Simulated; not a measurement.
# Stretching a chain: zigzag Li chain

Runs of a zigzag Li chain, by PBE; each point is a run of its own.

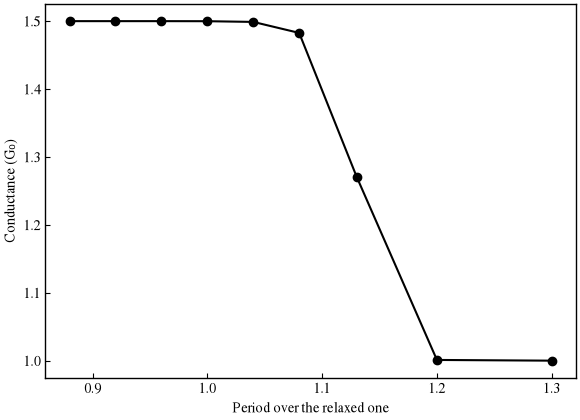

At the relaxed period the conductance is 1.50 G₀; squeezed to 0.88 of it the chain has 1.50 and drawn out to 1.30 it has 1.00. The sizes of the chain's magnetic moments add up to 0.5 μB a cell at 0.88 and 0.0 at 1.3. They change most between 1.08 and 1.13, from 0.3 to 0.1 μB, where the conductance goes from 1.48 to 1.27 G₀; runs started from other moments may change elsewhere. The atoms stay evenly spaced along the axis here, where a real chain might bend, pair up or break. The values count the open channels of a perfect chain, without contacts. Thermal smearing or an odd number of channels over both spins keeps some of them from being whole numbers.

| Period over the relaxed one | Conductance (G₀) |
| --- | --- |
| 0.88 | 1.50 |
| 0.92 | 1.50 |
| 0.96 | 1.50 |
| 1 | 1.50 |
| 1.04 | 1.50 |
| 1.08 | 1.48 |
| 1.13 | 1.27 |
| 1.2 | 1.00 |
| 1.3 | 1.00 |

Values given without a source come from calculations.

Measured cost of this study's runs, whether or not they are used above (SCF and transmission, PBE, spin-polarised, Li, 2 atoms, cutoff 420 eV), all on 4 threads of Arm Neoverse N1, shared host:

| k-mesh | wall time |
| --- | --- |
| 1×1×29 | 40 s |
| 1×1×27 | 38 s |
| 1×1×26 | 44 s |
| 1×1×25 | 41 s |
| 1×1×24 | 55 s |
| 1×1×23 | 51 s |
| 1×1×22 | 50 s |
| 1×1×21 | 50 s |
| 1×1×20 | 55 s |
